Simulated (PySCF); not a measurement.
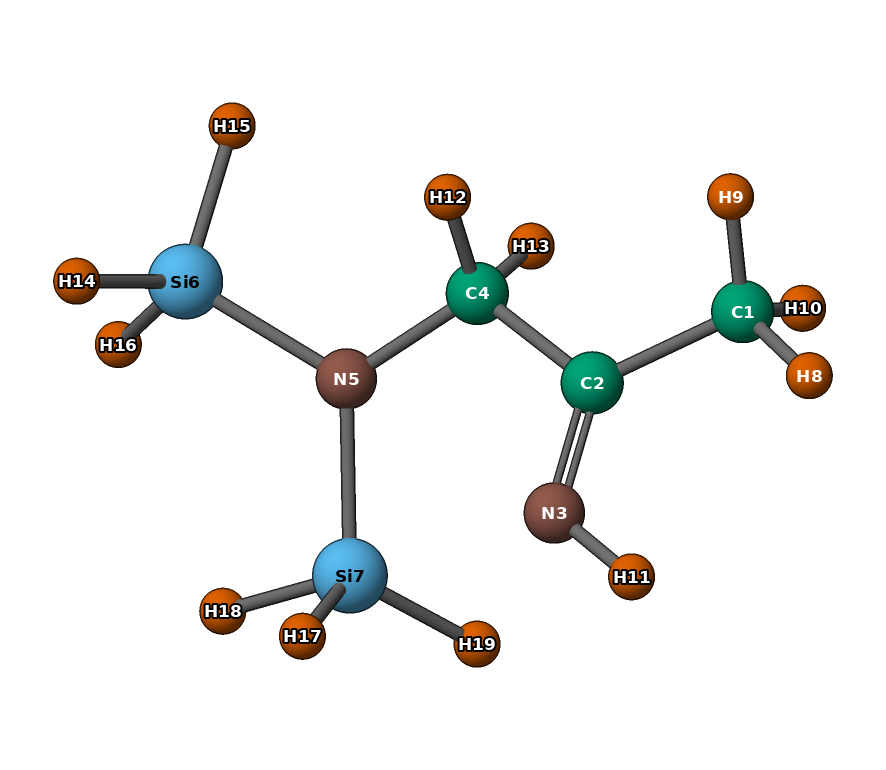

The questions are on isotropic NMR shieldings of the C atoms. Geometry: an image of a reaction path computed with GFN2-xTB, not a minimum. Level of theory: GIAO PBE0/pcSseg-1 NMR shielding, non-relativistic, gas phase (PySCF 2.14.0).

Give the isotropic NMR shieldings of the C atoms atom by atom.

```json
{"atom": "C1", "σ (ppm)": "160.1"}
{"atom": "C2", "σ (ppm)": "1.8"}
{"atom": "C4", "σ (ppm)": "130.1"}
```

The PBE0/pcSseg-1 NMR shielding run behind this (19 atoms in its input) took 73 s of wall time on one thread of Intel Xeon at 2.5 GHz, with a peak memory of 1 GiB. The host was shared with other jobs.
